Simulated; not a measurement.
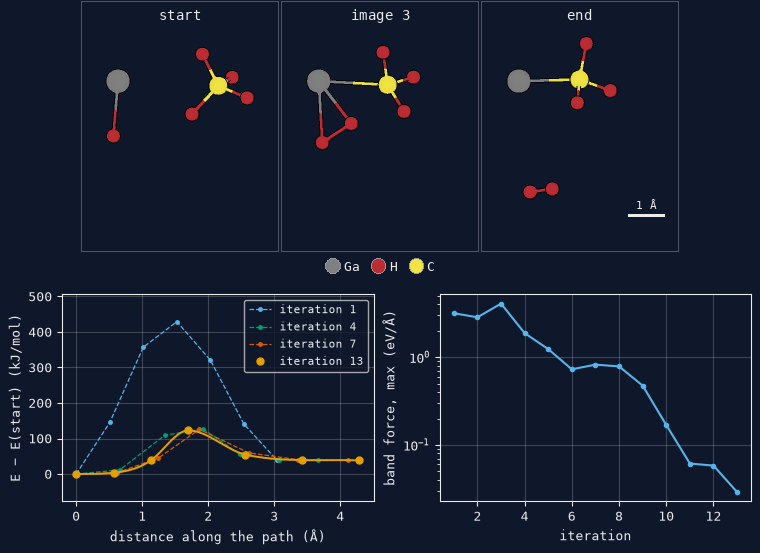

A nudged-elastic-band calculation for CH5Ga, made up of GaH and CH4. Images are numbered from 0 (start) to 6 (end). The plot follows the band through its iterations. The picture is a ball-and-stick view, seen at a tilt.

Theory: RKS PBE0-D4/def2-SVP. Settings: 5 movable images; climbing image.

**Judge this run.**

The run is converged, with reservations. The band converged in 13 iterations. The largest component of the band force went from 3.2 to 0.029 eV/Å. The climbing image converged on the top of the path. Its curvatures weren't checked. The largest force component is 0.27 eV/Å at the start and 0.37 eV/Å at the end; unless such forces sit on atoms held in place, that end is no minimum, and the barrier measured from it can be far off. The first iteration put the highest image at 429.2 kJ/mol. The energy climbs by 122.8 kJ/mol to image 3 and then falls by 84.4 kJ/mol, so the end point sits at +38.4 kJ/mol.

Limits of the set-up: the start holds two separate molecules, 2.5 Å apart at their closest, whose relative position is a soft coordinate.

Time and hardware: the run behind this (7 atoms in its input) needed 1.8 min of wall time on 2 threads of Arm Neoverse V1. The command was `dft run in.yaml --threads 2 --pin off --events-out ev --progress --plain --max-ram 4352MiB`. The host was shared, so the time is rough. The program was a development build.
